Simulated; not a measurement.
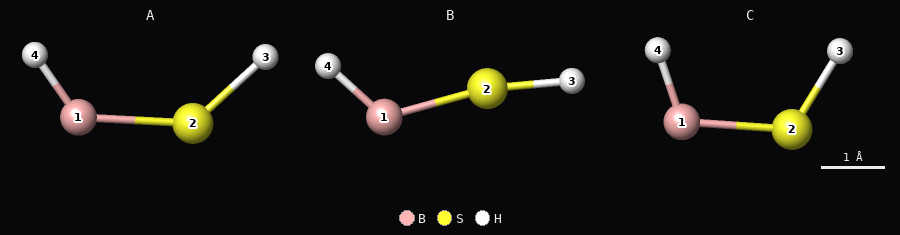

3 geometries from one relaxation of BH2S (charge −1), in shuffled order. Style: ball-and-stick. Shown face on.

These are results of RKS PBE-D4/def2-SVPD, not measurements. Settings: force threshold 0.03 eV/Å; at most 250 steps.

**Put them in the order of the run, from the start to the converged end.**

B, A, C. They are steps 0, 3, 7, at +226.1 kJ/mol, +27.8 kJ/mol relative to the last. The atom that moves furthest after the best rigid fit is H3 (0.71 Å). Largest moves by element: H 0.71 Å, S 0.66 Å, B 0.13 Å. Some distances before and after: S2–H3 1.360 → 1.478 Å, B1–S2 1.741 → 1.787 Å, B1–H4 1.222 → 1.236 Å. Bond angles that change, for instance: B1–S2–H3 166.2° → 116.4°, S2–B1–H4 122.7° → 113.6°. After 7 geometry steps the energy has fallen by 226.1 kJ/mol. Largest force component: 3.4 eV/Å at the start, 0.012 eV/Å at the end.

The run behind this (4 atoms in its input) took 5.5 s of wall time on 2 threads of Arm Neoverse V1. The command was `dft run in.yaml --threads 2 --pin off --events-out ev --progress --plain --max-ram 4352MiB`. The host was shared with other jobs. The program was a development build.
